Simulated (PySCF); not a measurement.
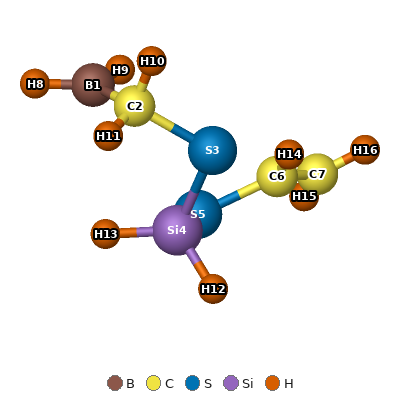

The molecule: C₃H₉BS₂Si, SMILES BCS[SiH2]SC=C.

Kohn-Sham orbital energies near the frontier, B3LYP/def2-SVPD, PySCF 2.14.0, at a GFN2-xTB geometry (no frequency check), isolated molecule; empty levels in grey, levels within 0.03 eV side by side.

### Where do the frontier orbitals lie?

HOMO at −6.37 eV, LUMO at −2.19 eV, 4.18 eV apart.

### On which atoms do HOMO and LUMO mostly sit?

HOMO: S5 48 %, C7 21 %, C6 17 %. LUMO: B1 47 %, C2 13 %, H8/H9 9 % each (Löwdin shares).

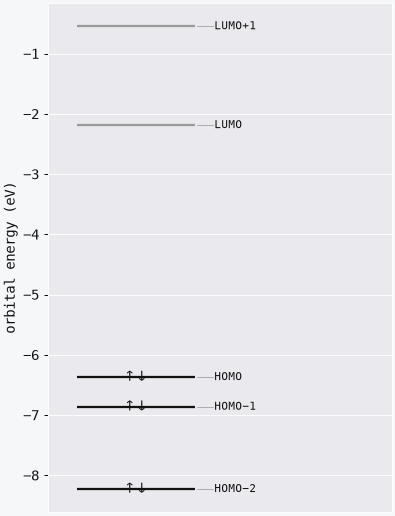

Caveats: the tight-binding geometry is rougher than a DFT one and adds to the error; one conformer of a flexible molecule.

Timing: the TDDFT B3LYP/def2-SVPD run behind this (16 atoms in its input) needed 73 s (wall time) on one thread of Arm Neoverse N1, with a peak memory of 0.86 GiB. The host was shared, so the time is rough.
